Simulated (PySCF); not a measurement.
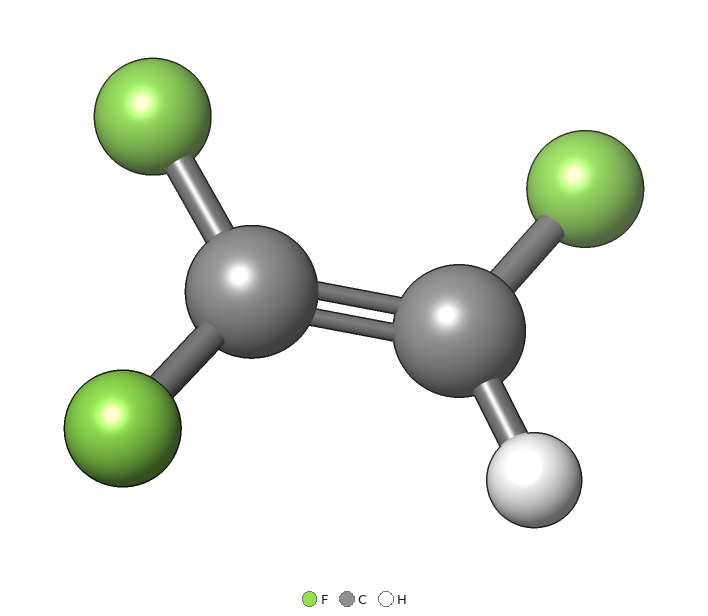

Computed geometry: PBE0-D3(BJ)/def2-SVP optimisation. No frequency run is at hand to confirm it as a minimum.

Give the structural formula.

SMILES: FC=C(F)F

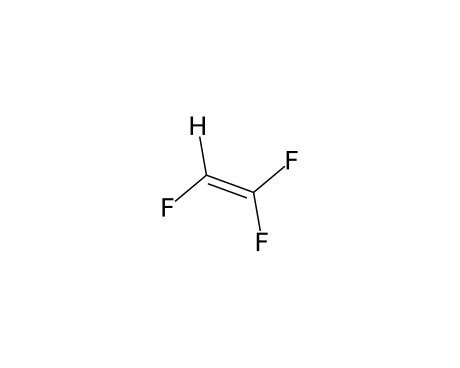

The PBE0-D3(BJ)/def2-SVP geometry optimisation behind this (6 atoms in its input) took 12 s on one thread (processor not recorded).
